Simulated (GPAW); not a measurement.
# Ethenedithiol between two Pd chains: one junction, four ways to compute it

The conductance of ethenedithiol between two Pd chains at zero bias, for electrons of each energy, on one geometry (GPAW), by PBE and DZP basis; PBE and SZP basis; PBE and SZ basis; RPBE and DZP basis. SZ, SZP and DZP are atomic-orbital bases of growing size. The atoms stand where they were built, without relaxation. Both spins are treated alike.

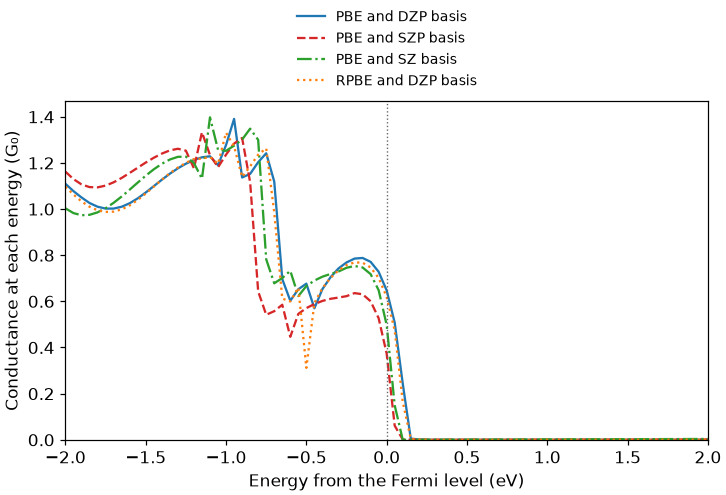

```
               run  conductance at the Fermi level (G₀ = 2e²/h)
 PBE and DZP basis                                        0.647
 PBE and SZP basis                                        0.373
  PBE and SZ basis                                        0.498
RPBE and DZP basis                                        0.619
```

At the Fermi level the largest conductance, 0.647 G₀ (PBE and DZP basis), is 1.7 times the smallest, 0.373 G₀ (PBE and SZP basis). The largest difference from the first one anywhere in the window is 0.70 G₀. Peaks and dips narrower than the step between energies can be missed or misdrawn.

Wall times in the study that this comes from, which may hold more runs than are used here (GPAW, transmission, HPd7CS, 20 atoms, k-mesh 1×1×2, transverse mesh 1×1), all on 1 thread of Arm Neoverse V2, shared host:

| level | basis | wall time |
| --- | --- | --- |
| PBE, LCAO | dzp | 4 min |
| PBE, LCAO | szp(dzp) | 2.4 min |
| PBE, LCAO | sz(dzp) | 1.8 min |
| RPBE, LCAO | dzp | 3.8 min |
